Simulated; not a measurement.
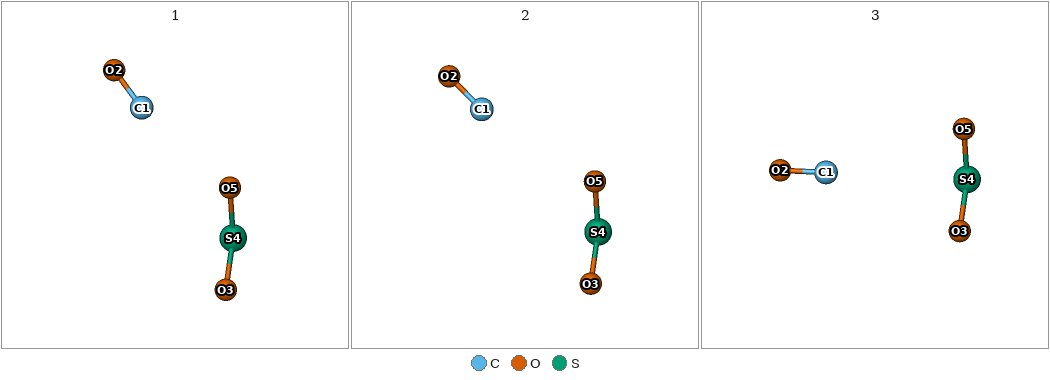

The pair CO···O₂S. The turn is about an axis along (−0.57, −0.81, −0.10) in the frame of the relaxed pair, normal to the line between the partners. Coordinates scanned: (1) distance S4···C1; (2) turn of C1, O2 about S4. The scan uses a 15 × 15 grid. Points are written as (first, second). Energies: kcal/mol, counted from the two partners far apart, frozen as in the relaxed pair, each in its own basis (no counterpoise correction). All numbers below come from an electronic-structure code, RHF/def2-SVPD.

The numbered pictures are structures from this grid.

### Which is the most stable, and how do the others follow?

3, at (3.480 Å, 0.0°): −1.2 kcal/mol; 2, at (4.077 Å, 42.9°): −0.20 kcal/mol; 1, at (3.823 Å, 51.4°): 0.8 kcal/mol.

The map, with the structures marked:

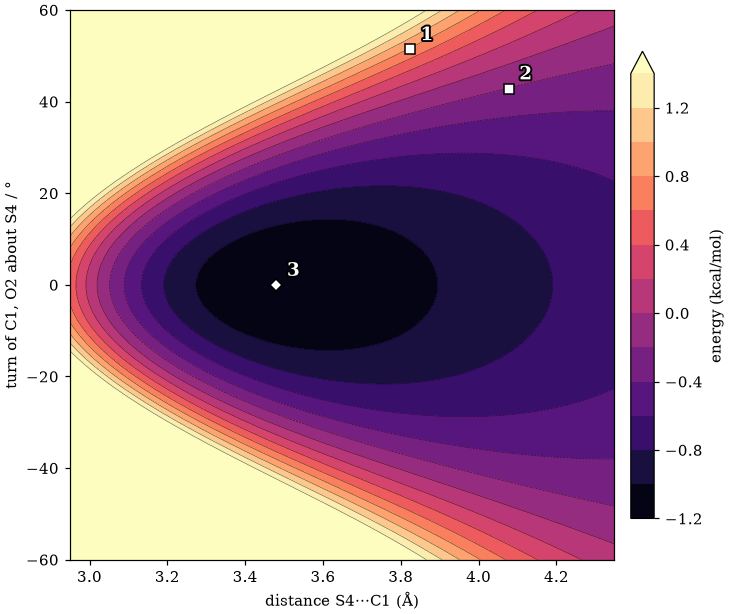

The picture shows filled contours, one colour for all values above the top of the scale. Between grid points the surface is interpolated.

The run behind this (5 atoms in its input) took 15 min of wall time on one thread of Arm Neoverse N1. Command: `dft run input.yaml --threads 1 --pin off --max-ram 2560MiB --backend cpu --events-out ev --progress --plain --runs-dir out`. The host was shared, so the time is rough. The program was a development build.
